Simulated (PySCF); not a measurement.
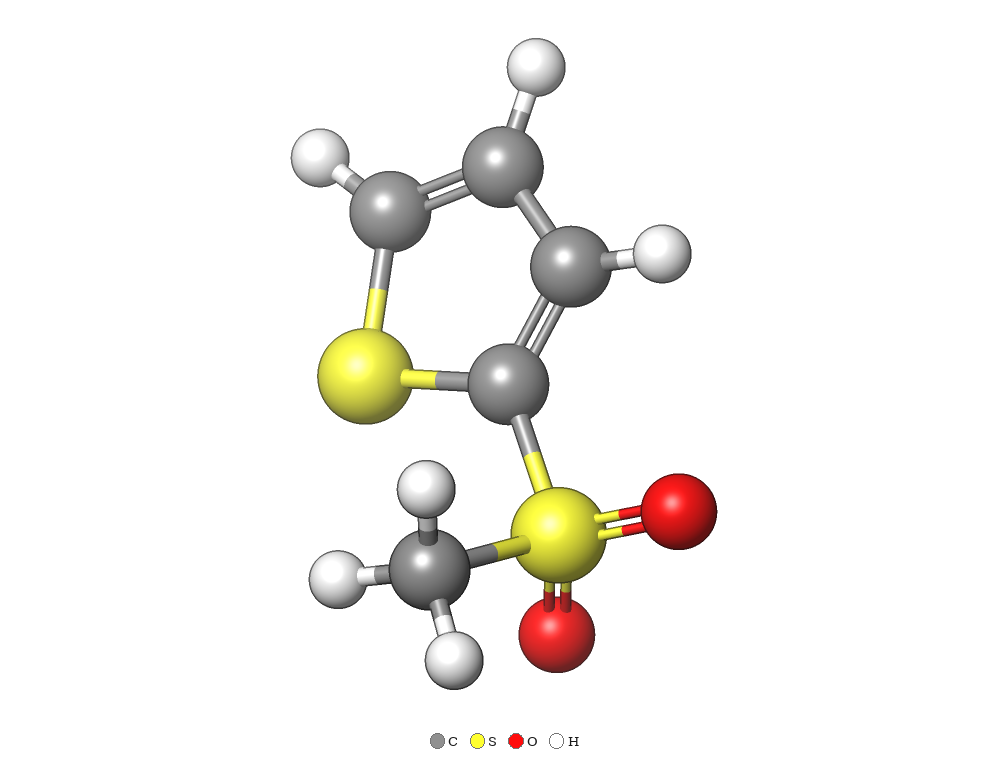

The picture shows a molecular structure as a ball-and-stick model. Multiple sticks mark multiple bonds (one Kekulé form).

The geometry was computed by an optimisation with GFN2-xTB. No frequency run is at hand to confirm it as a minimum.

What does the picture show?

Formula C5H6O2S2. Its SMILES string is `CS(=O)(=O)c1cccs1`. Independent rings (smallest set): 1 of 5 members, 1 of them aromatic. Among its groups: sulfone. This geometry has C1 symmetry. Coordination: 1 C tetrahedral; 1 S tetrahedral; 4 C trigonal planar; 1 S bent.

The TDDFT PBE0/def2-SVPD run behind this (15 atoms in its input) took 67 s on one thread (processor not recorded).
